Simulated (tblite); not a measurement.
```xyz
19
charge 0, multiplicity 1
C    -1.1542    1.4385   -0.5797
S    -1.4396    0.3506    0.8410
C    -2.7856   -0.6660    0.1851
Al    0.2015   -1.4043    0.1756
C     1.9117   -0.5995    0.8282
Si    2.8153    0.7336   -0.1797
H    -2.0767    1.9617   -0.8126
H    -0.8100    0.8521   -1.4294
H    -0.3869    2.1476   -0.2879
H    -3.5560   -0.0167   -0.2194
H    -3.1819   -1.2422    1.0154
H    -2.3966   -1.3396   -0.5815
H    -0.2009   -1.3454   -1.3478
H    -0.5566   -2.5247    0.9601
H     1.8050   -0.2193    1.8561
H     2.6111   -1.4466    0.9158
H     2.9279    0.3496   -1.5916
H     2.0949    2.0167   -0.1023
H     4.1676    0.9632    0.3473
```

Describe the molecule in this file.

The molecule is C₃H₁₃AlSSi. As SMILES it reads `C[S+](C)[AlH2-][CH2][SiH3]`. Among its groups: Si–H bond. This geometry has C1 symmetry. Coordination, clear cases only: 3 C tetrahedral; 1 S trigonal pyramidal; 1 Si tetrahedral.

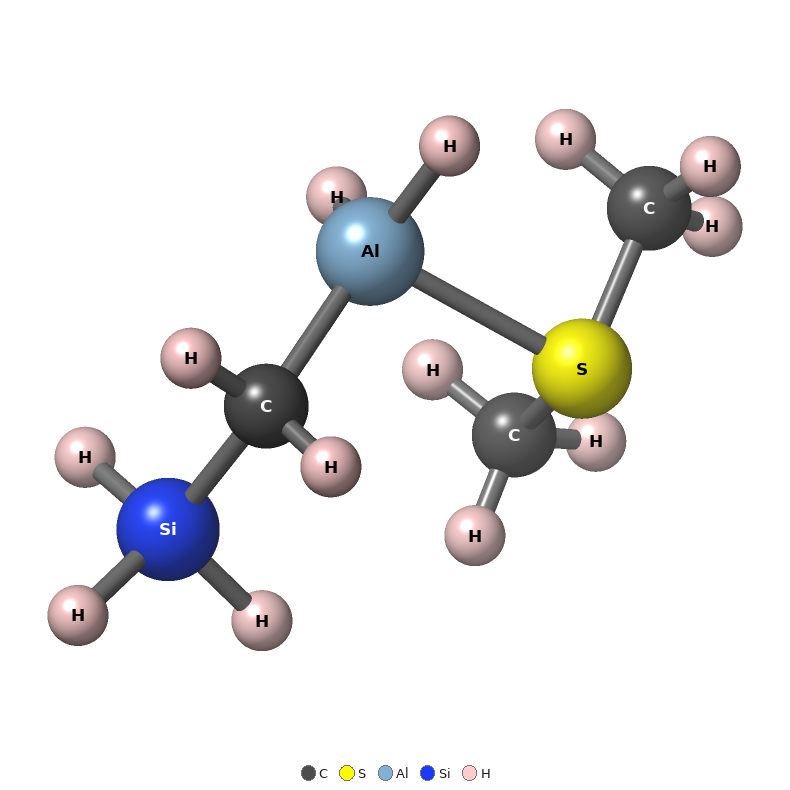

Simulated data, not a measurement (program: tblite).

The GFN2-xTB harmonic vibrations run behind this (19 atoms in its input) needed 0.67 s of wall time on one thread of Arm Neoverse V2, with a peak memory of 0.18 GiB. The host was shared with other jobs, which can slow a run.
